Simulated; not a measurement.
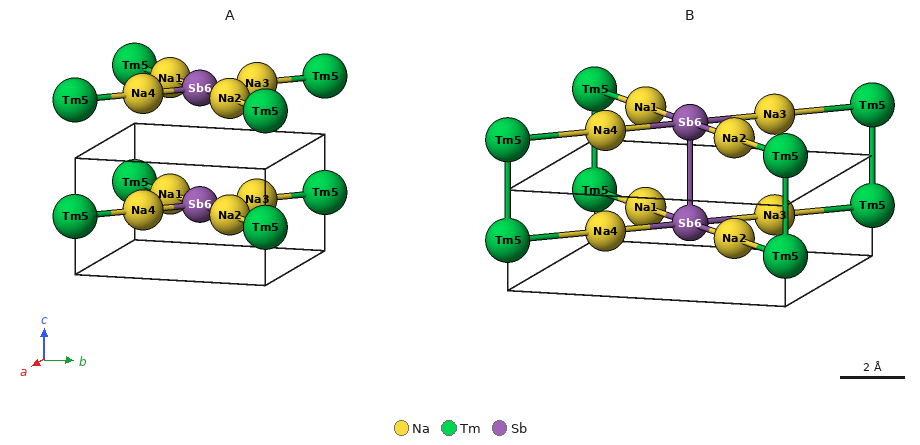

Two geometries of a crystal of Na$_{4}$TmSb (a generated structure, set up in P4/mmm) (coarse preliminary run), drawn at one scale. One is the start of a relaxation, the other its converged end. The picture is a ball-and-stick view of the cell of the calculation, repeated 1 × 1 × 2 with one cell outlined, seen slightly off an axis.

Method: DFT PBE, scalar-relativistic, plane waves, PAW; 4f electrons in the core of a trivalent norm-conserving potential. (plane-wave cutoff 690 eV; k-point mesh 4 × 4 × 4; occupations gaussian; smearing width 0.1 eV; no spin polarisation; cell and atoms relaxed; force threshold 0.04 eV/Å; at most 70 steps)

### Which of the two is the end point?

Structure B is the relaxed one. The largest moves relative to the cell, 0.052 Å, are those of Na1, Na2, Na3 and Na4. Na1 goes along [−1 −1 0]. Sb and Tm stay in place. The drawn cell changes as follows: a = b 6.317 → 9.220 Å (+46.0 %), c 3.754 → 3.242 Å (−13.6 %); the volume changes by +84.0 %. Some distances before and after: Na1–Na3 2.881 → 4.278 Å, Na1–Tm5 2.430 → 3.494 Å, Na1–Sb6 2.037 → 3.025 Å, Tm5–Tm5 3.754 → 3.242 Å. The space group stays P4/mmm (No. 123). The energy falls by 16.375 eV per cell of the calculation in 11 accepted moves (13 points after the start). Largest force component: 5.5 eV/Å at the start, 0.003 eV/Å at the end. The pressure goes from 37.81 to 0.00 GPa. The SCF was repeated twice at an unchanged geometry on a basis and grid sized afresh for the cell, which shifted the energy by 0.684 eV per cell of the calculation at most. The run took 4.5 min on 1 thread of Arm Neoverse V1, with other jobs on the host, peak memory 0.74 GiB.

Limits of the set-up: the k-point mesh is coarse for a cell with partly filled bands.
